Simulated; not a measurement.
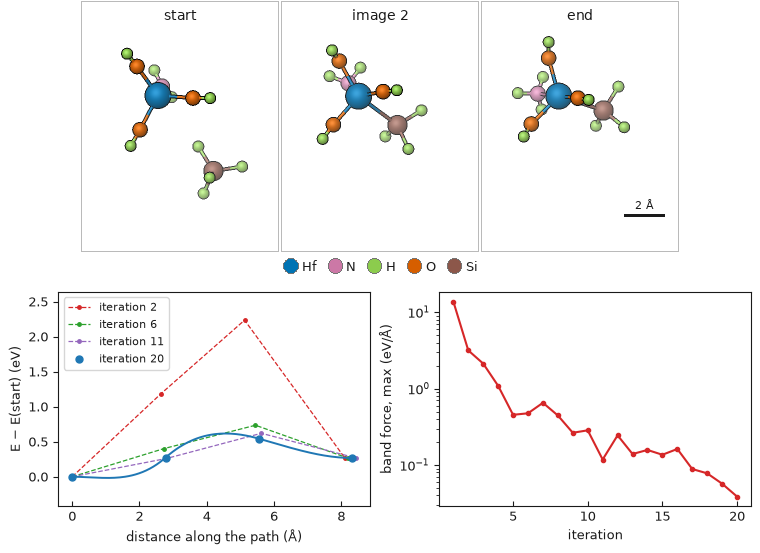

A nudged-elastic-band calculation for HfSiNH$_{9}$O$_{3}$, made up at the start of HfNH5O3 and SiH$_{4}$. Images are numbered from 0 (start) to 3 (end). The plot follows the band through its iterations. Style: ball-and-stick. Shown from a free direction.

Theory: RHF/def2-SVP. Set-up: 2 movable images; no climbing image; force threshold 0.05 eV/Å; iteration limit 60; starting path through a guess of the saddle point.

Q: How did the profile develop, and is the result final?

A: The run is converged, with reservations. The band converged in 20 iterations. The largest component of the band force went from 14 to 0.039 eV/Å. No image climbed, so unless symmetry puts the highest image on the saddle point, the true maximum along this path can be higher. So few images resolve the path coarsely. The first iteration put the highest image at 5.88 eV. The highest point, image 2, lies 0.54 eV above the start and 0.28 eV above the end; the end is at +0.27 eV relative to the start.

Limits of the set-up: the start holds two separate molecules, 2.9 Å apart at their closest, whose relative position is a soft coordinate and is computed without a dispersion correction; Hartree-Fock leaves out electron correlation.

Cost: 85 s on 4 threads of Arm Neoverse V1, on a shared host, peak memory 0.43 GiB.
